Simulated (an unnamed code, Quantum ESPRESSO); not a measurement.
# CdO [001], rock salt: pulling along c

The c axis is held at a set length while the cell relaxes sideways. How do the lateral strain and the stress follow? The strained cell has c along the load; unstrained it is a = 3.3167 Å, b = 3.3167 Å, c = 4.6906 Å, α = 90.00°, β = 90.00°, γ = 90.00°, with 4 atoms.

Calculated with the unnamed code, PBEsol, PAW files of the set soft_1, cutoff 600 eV, Fermi–Dirac smearing 0.02 eV, k-mesh 8×8×6, no spin polarisation, no spin-orbit coupling.

Relaxed positions at 0 %:

```csv
atom,x,y,z
Cd,0.0000,0.0000,0.0000
Cd,0.5000,0.5000,0.5000
O,0.0000,0.0000,0.5000
O,0.5000,0.5000,0.0000
```

| ε_c (%) | a (Å) | c (Å) | ε_a (%) | σ (GPa, tension positive) |
| --- | --- | --- | --- | --- |
| −3 | 3.3546 | 4.5499 | 1.142 | −4.74 |
| −1 | 3.3286 | 4.6437 | 0.359 | −1.40 |
| 0 | 3.3167 | 4.6906 | 0.000 | 0.00 |
| 1 | 3.3056 | 4.7375 | −0.334 | 1.28 |
| 2 | 3.2955 | 4.7844 | −0.642 | 2.49 |
| 3 | 3.2859 | 4.8313 | −0.929 | 3.58 |

**Question.** Fit both responses and give the free strain and the stress at −2 %, a row left out above.

Least squares with y = y0 + y1 ε + y2 ε² (ε in %) gives ε_a = 0.001 + (−0.3452) ε + (0.0118) ε² and σ = 0.00 + (1.381) ε + (−0.065) ε² GPa. The linear terms put the ratio of free to applied strain at −0.345 and the Young modulus at 138 GPa.

At −2 % the free strain comes out as 0.738 %. The run itself gives 0.737 %, so the estimate misses by 0.001 %, a rounding's worth.

The stress comes out as −3.02 GPa. The run itself gives −3.00 GPa, so the estimate misses by 0.02 GPa; the fitted rows themselves lie up to 0.04 GPa off the law.

Along a cube axis ν = C12/(C11 + C12) and Y = (C11 − C12)(C11 + 2C12)/(C11 + C12), so C11 = Y(1 − ν)/[(1 + ν)(1 − 2ν)] = 217 GPa and C12 = 114 GPa.

The negative ε² term means that the crystal stiffens in compression and softens in tension.

The same fit over all rows at other levels or in other programs gives the strain ratio = −0.345 with PBEsol (Quantum ESPRESSO, GBRV).

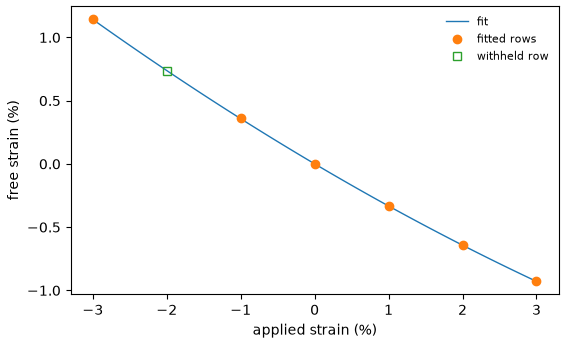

The fitted law, the rows behind it and the withheld row.

Wall times in the study that this comes from, which may hold more runs than are used here (cell relaxation, PBEsol, CdO), on shared hosts:

| program | atoms | k-mesh | cutoff | hardware | runs | wall time |
| --- | --- | --- | --- | --- | --- | --- |
| unnamed code | 2 | 10×10×10 | 600 eV | 4 threads of Intel Xeon Platinum 8488C (Sapphire Rapids) | 1 | 1.9 s |
| unnamed code | 4 | 8×8×6 | 600 eV | 4 threads of Intel Xeon Platinum 8488C (Sapphire Rapids) | 7 | 3.5 to 6.2 s each |

[Logs are printed without paths, hosts, clocks, repeated set-up lines and the standing remarks that a program may print on its own settings, such as how far it seeks lower states.]

[This study's Quantum ESPRESSO runs used version 7.5.]
